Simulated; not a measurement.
C₂H₇BF₂O: several calculations on one system

## 1. Relaxation

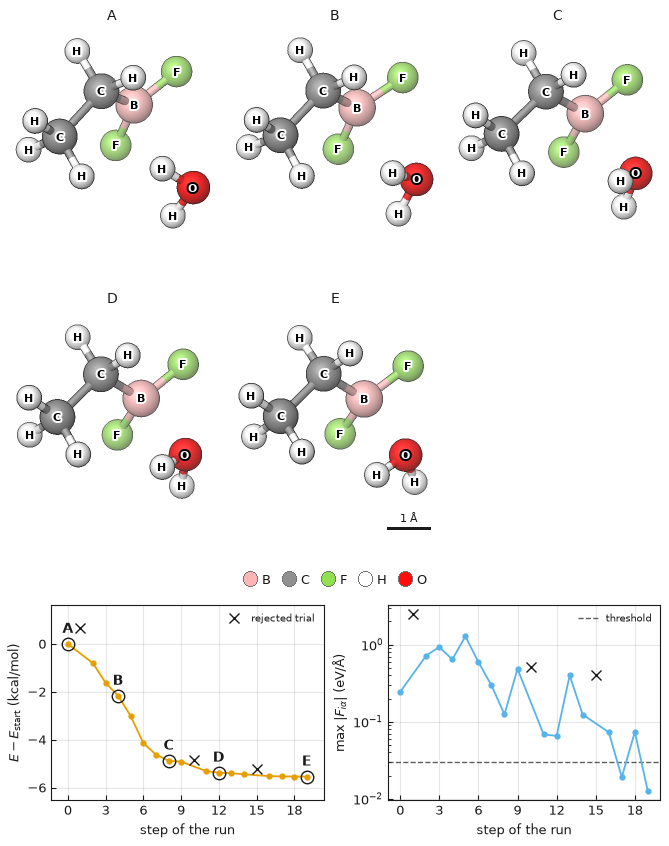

Frames of a relaxation of C$_{2}$H$_{7}$BF$_{2}$O, marked on the history of the run. A ball-and-stick model, seen at a tilt.

The run was meant to prepare an end point of a later path (reaction) calculation, from a guessed geometry; whether the relaxed structure still is that end point isn't judged here.

Computed with an electronic-structure code, RKS PBE/def2-SVP.

Input file:
```yaml
crystal:
  periodic: [false, false, false]
  atoms:
    - { symbol: B, position_ang: [-0.960125, 0.71949, 0.784647] }
    - { symbol: C, position_ang: [0.02092, -0.530363, 0.812742] }
    - { symbol: C, position_ang: [0.188544, -1.335907, -0.482299] }
    - { symbol: F, position_ang: [-1.87944, 0.867174, -0.179494] }
    - { symbol: F, position_ang: [-1.024789, 1.575112, 1.803622] }
    - { symbol: H, position_ang: [1.129461, 0.99098, -0.641253] }
    - { symbol: O, position_ang: [0.949722, 1.924101, -0.860795] }
    - { symbol: H, position_ang: [-0.401993, -1.195017, 1.603958] }
    - { symbol: H, position_ang: [0.995919, -0.211722, 1.241887] }
    - { symbol: H, position_ang: [0.791023, -2.255115, -0.327989] }
    - { symbol: H, position_ang: [-0.797039, -1.637191, -0.897557] }
    - { symbol: H, position_ang: [0.699681, -0.757353, -1.284243] }
    - { symbol: H, position_ang: [0.288018, 1.845612, -1.573227] }
basis:
  gaussian: { orbitals: def2-SVP }
hamiltonian:
  xc: pbe
relax:
  f_tol: 0.03
  max_steps: 50
output:
  orbitals: {}
```

Launched with:
```bash
dft run input.yaml --threads 4 --pin off --max-ram 5120MiB --backend cpu --events-out ev --progress --plain --runs-dir out
```

What happens along the run?

Answer. Over 16 accepted moves (19 points after the start) the energy falls by 5.54 kcal/mol. Largest force component: 0.24 eV/Å at the start, 0.012 eV/Å at the end. The line search rejected the trial steps at points 1, 10, 15 of the run, counted from 0. The forces were under the threshold at step 17 (counted from 0), but the run went on from there. The atom that moves furthest after the best rigid fit is H13 (0.77 Å). Largest moves by element: H 0.77 Å, O 0.54 Å, F 0.41 Å, B 0.40 Å, C 0.15 Å. Near-neighbour distances that change, for instance: B1–O7 2.794 → 1.860 Å, B1–F4 1.340 → 1.379 Å, B1–F5 1.332 → 1.361 Å, H6–O7 0.975 → 0.980 Å. Bond angles that change, for instance: C2–B1–F4 121.5° → 118.1°, F4–B1–F5 116.5° → 113.7°, C2–B1–F5 121.4° → 119.1°. From step 0 to 4: O7 moves most (0.29 Å), energy −2.17 kcal/mol. From step 4 to 8: H13 moves most (0.32 Å), energy −2.71 kcal/mol. From step 8 to 12: H6 moves most (0.31 Å), energy −0.50 kcal/mol. From step 12 to 19: H6 moves most (0.32 Å), energy −0.16 kcal/mol.

```json
{"step": "0", "E − E(0), kcal/mol": "0.00", "largest force component, eV/Å": "0.2436", "note": ""}
{"step": "1", "E − E(0), kcal/mol": "0.65", "largest force component, eV/Å": "2.5253", "note": "rejected"}
{"step": "2", "E − E(0), kcal/mol": "-0.81", "largest force component, eV/Å": "0.7222", "note": ""}
{"step": "3", "E − E(0), kcal/mol": "-1.62", "largest force component, eV/Å": "0.9311", "note": ""}
{"step": "4", "E − E(0), kcal/mol": "-2.17", "largest force component, eV/Å": "0.6433", "note": ""}
{"step": "5", "E − E(0), kcal/mol": "-3.02", "largest force component, eV/Å": "1.2830", "note": ""}
{"step": "6", "E − E(0), kcal/mol": "-4.14", "largest force component, eV/Å": "0.5945", "note": ""}
{"step": "7", "E − E(0), kcal/mol": "-4.62", "largest force component, eV/Å": "0.2965", "note": ""}
{"step": "8", "E − E(0), kcal/mol": "-4.88", "largest force component, eV/Å": "0.1248", "note": ""}
{"step": "9", "E − E(0), kcal/mol": "-4.92", "largest force component, eV/Å": "0.4858", "note": ""}
{"step": "10", "E − E(0), kcal/mol": "-4.83", "largest force component, eV/Å": "0.5094", "note": "rejected"}
{"step": "11", "E − E(0), kcal/mol": "-5.31", "largest force component, eV/Å": "0.0687", "note": ""}
{"step": "12", "E − E(0), kcal/mol": "-5.38", "largest force component, eV/Å": "0.0653", "note": ""}
{"step": "13", "E − E(0), kcal/mol": "-5.39", "largest force component, eV/Å": "0.3978", "note": ""}
{"step": "14", "E − E(0), kcal/mol": "-5.44", "largest force component, eV/Å": "0.1239", "note": ""}
{"step": "15", "E − E(0), kcal/mol": "-5.21", "largest force component, eV/Å": "0.4092", "note": "rejected"}
{"step": "16", "E − E(0), kcal/mol": "-5.52", "largest force component, eV/Å": "0.0730", "note": ""}
{"step": "17", "E − E(0), kcal/mol": "-5.53", "largest force component, eV/Å": "0.0191", "note": ""}
{"step": "18", "E − E(0), kcal/mol": "-5.54", "largest force component, eV/Å": "0.0739", "note": ""}
{"step": "19", "E − E(0), kcal/mol": "-5.54", "largest force component, eV/Å": "0.0125", "note": ""}
```

## 2. Relaxation

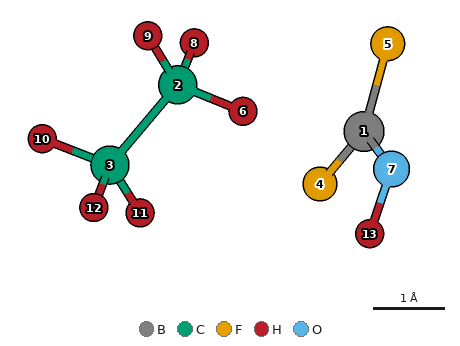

This is the input geometry for a relaxation of C₂H₇BF₂O. A ball-and-stick model, seen face on.

The run was meant to prepare an end point of a later path (reaction) calculation, from a guessed geometry; whether the relaxed structure still is that end point isn't judged here.

Method: RKS PBE/def2-SVP.

Input
```yaml
crystal:
  periodic: [false, false, false]
  atoms:
    - { symbol: B, position_ang: [-1.017567, 1.71487, 0.286165] }
    - { symbol: C, position_ang: [0.638303, -0.651953, 0.603606] }
    - { symbol: C, position_ang: [0.365745, -1.626742, -0.544915] }
    - { symbol: F, position_ang: [-1.866372, 0.913726, -0.360731] }
    - { symbol: F, position_ang: [-1.170915, 1.930222, 1.586492] }
    - { symbol: H, position_ang: [0.773446, 0.365553, 0.23325] }
    - { symbol: O, position_ang: [0.016872, 2.415861, -0.404508] }
    - { symbol: H, position_ang: [-0.184644, -0.658404, 1.346132] }
    - { symbol: H, position_ang: [1.568208, -0.910999, 1.149956] }
    - { symbol: H, position_ang: [0.266029, -2.671276, -0.184173] }
    - { symbol: H, position_ang: [-0.576308, -1.369146, -1.071955] }
    - { symbol: H, position_ang: [1.185327, -1.613416, -1.294106] }
    - { symbol: H, position_ang: [0.001775, 2.161505, -1.345213] }
basis:
  gaussian: { orbitals: def2-SVP }
hamiltonian:
  xc: pbe
relax:
  f_tol: 0.03
  max_steps: 50
```

Command:
```bash
dft run input.yaml --threads 4 --pin off --max-ram 5120MiB --backend cpu --events-out ev --progress --plain --runs-dir out
```

What does the optimiser find from here?

Answer. H13 moves most after the best rigid fit: 0.50 Å. Largest moves by element: H 0.50 Å, F 0.44 Å, O 0.40 Å, C 0.27 Å, B 0.23 Å. Some distances before and after: B1–O7 1.428 → 1.356 Å, C2–H6 1.091 → 1.110 Å, B1–F4 1.334 → 1.342 Å. Bond angles that change, for instance: B1–O7–H13 109.1° → 112.0°. After 14 accepted moves (15 points after the start) the energy has fallen by 0.167 eV. The largest force component goes from 1.7 to 0.0098 eV/Å. The line search rejected the trial step at point 11 of the run, counted from 0.

History of the run:

```
step  E − E(0), eV  largest force component, eV/Å      note
   0        0.0000                         1.7178          
   1       -0.1244                         1.0467          
   2       -0.1444                         0.3944          
   3       -0.1543                         0.3096          
   4       -0.1579                         0.1479          
   5       -0.1614                         0.1058          
   6       -0.1624                         0.0364          
   7       -0.1633                         0.0875          
   8       -0.1640                         0.0867          
   9       -0.1649                         0.1339          
  10       -0.1655                         0.1132          
  11       -0.1651                         0.2068  rejected
  12       -0.1666                         0.0683          
  13       -0.1671                         0.0724          
  14       -0.1672                         0.0530          
  15       -0.1674                         0.0098
```

The structure at the end:

```xyz
13

B    -1.1947    1.8157    0.1714
C     0.8891   -0.7489    0.5676
C     0.3183   -1.7278   -0.4580
F    -1.8389    1.0331   -0.7076
F    -1.5477    1.7483    1.4526
H     1.1807    0.2160    0.1021
O    -0.2147    2.6725   -0.2072
H     0.1557   -0.5170    1.3677
H     1.7953   -1.1507    1.0657
H     0.0354   -2.6923    0.0114
H    -0.5912   -1.3177   -0.9420
H     1.0503   -1.9559   -1.2603
H    -0.0378    2.6245   -1.1635
```

The end point in the same view:

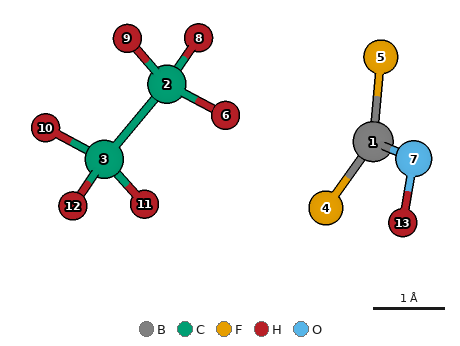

Limits of the set-up: the start holds two separate molecules, 2.2 Å apart at their closest, whose relative position is a soft coordinate and is computed without a dispersion correction.

## 3. Path

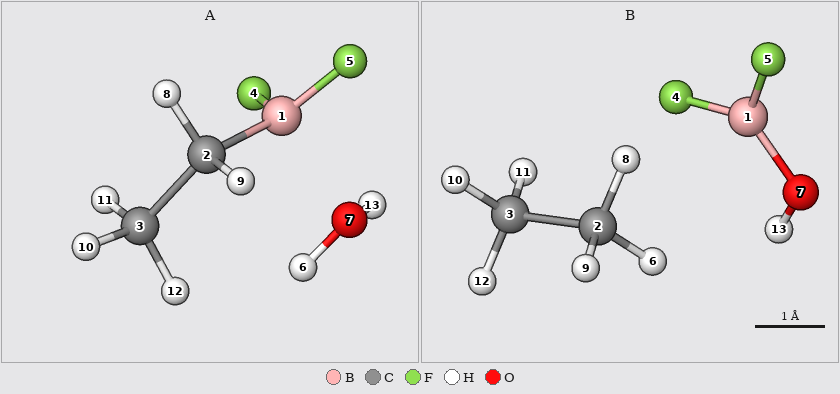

The two relaxed end points of a path for C2H7BF2O. The picture is a ball-and-stick view, seen at a tilt.

All numbers below come from an electronic-structure code, RKS PBE/def2-SVP.

Set-up: 7 movable images; climbing image; force threshold 0.05 eV/Å; iteration limit 60.

Start:
```xyz
13

B    -0.6532    0.8430    0.5507
C     0.0418   -0.5660    0.8135
C     0.2715   -1.4378   -0.4277
F    -1.7263    0.8858   -0.3151
F    -0.7377    1.7393    1.5718
H     0.8507    1.0349   -1.1850
O     0.5751    1.7178   -0.5381
H    -0.6285   -1.1060    1.5203
H     0.9899   -0.4172    1.3745
H     0.6862   -2.4369   -0.1809
H    -0.6708   -1.5975   -0.9910
H     0.9997   -0.9847   -1.1423
H     0.0015    2.3252   -1.0508
```

End:
```xyz
13

B    -1.1966    1.8093    0.2193
C     0.9060   -0.7509    0.5376
C     0.3128   -1.7220   -0.4827
F    -1.8600    1.0327   -0.6506
F    -1.5166    1.7283    1.5083
H     1.1821    0.2196    0.0742
O    -0.2296    2.6735   -0.1757
H     0.1923   -0.5295    1.3582
H     1.8260   -1.1540    1.0086
H     0.0454   -2.6922   -0.0157
H    -0.6101   -1.3109   -0.9394
H     1.0251   -1.9396   -1.3055
H    -0.0769    2.6354   -1.1366
```

> Predict the minimum-energy path and its barrier.

The highest point, image 3, lies 99.1 kJ/mol above the start and 201.0 kJ/mol above the end; the end is at −101.9 kJ/mol relative to the start. Breaking: B1–C2 (1.59 → 1.80 at the top → 3.33 Å), H6–O7 (0.98 → 1.25 at the top → 2.84 Å). Forming: B1–O7 (1.86 → 1.57 at the top → 1.36 Å), C2–H6 (2.69 → 1.42 at the top → 1.11 Å). The band converged in 11 iterations, with a climbing image at the top. At the top, the vibrational analysis gives one imaginary mode (1199i cm⁻¹), as a transition state must have.

Energies of the converged images:

```tsv
image	path (Å)	E (kJ/mol)
0	0.00	0.0
1	0.75	1.8
2	1.50	18.0
3	2.25	99.1
4	2.86	-16.1
5	3.47	-81.1
6	4.09	-97.8
7	4.70	-101.5
8	5.31	-101.9
```

The geometry at the top of the path:

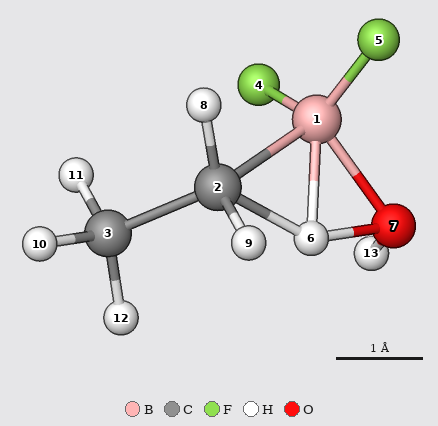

Wall-clock times: PBE/def2-SVP relaxation (2 runs, 13 atoms), 34 to 45 s each; PBE/def2-SVP vibrational analysis, 90 s; PBE/def2-SVP path search (13 atoms), 2.7 min. They ran on 4 threads of Arm Neoverse N1. Each time covers all that its run computed. The hosts were shared with other jobs. The program was a development build.
